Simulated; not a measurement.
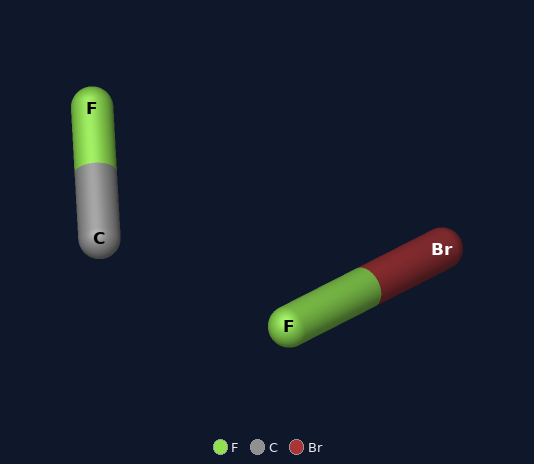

The species has charge +1 and is a spin singlet. Computed geometry: PBE0-D4/def2-TZVP optimisation. No frequency run is at hand to confirm it as a minimum. Method: RKS PBE0-D4/def2-TZVPP.

Give the HOMO–LUMO gap at this level.

4.30 eV.

Estimate the HOMO energy (Kohn–Sham orbital).

−14.76 eV.

Run time: a run of the PBE0-D4/def2-TZVPP calculation behind this (4 atoms in its input) took 2 s of wall time on 2 threads of Arm Neoverse V2. The host was shared, so the time is rough. The program was a development build.
